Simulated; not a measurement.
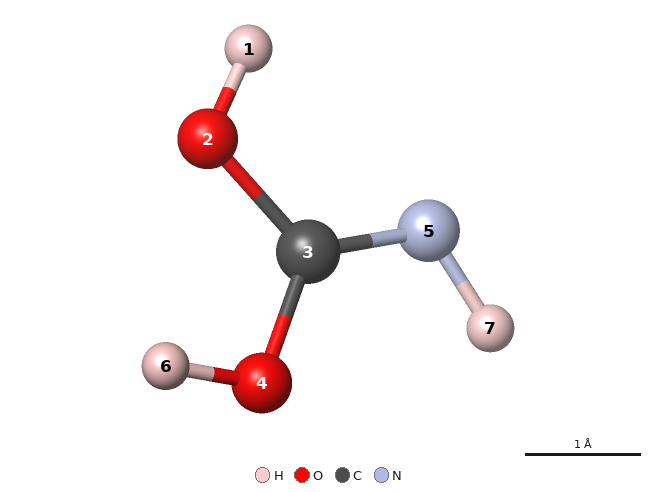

Numbered structure. The computed structure is the end point of a PBE0-D4/def2-TZVP optimisation.

List the bonds and their lengths.

| bond | length (Å) |
| --- | --- |
| H1–O2 | 0.965 |
| O2–C3 | 1.343 |
| C3–O4 | 1.338 |
| C3–N5 | 1.256 |
| O4–H6 | 0.964 |
| N5–H7 | 1.014 |

Run time: the PBE0-D4/def2-TZVP run behind this (7 atoms in its input) took 17 s of wall time on 2 threads of Arm Neoverse V1. The host was shared with other jobs. The program was a development build.
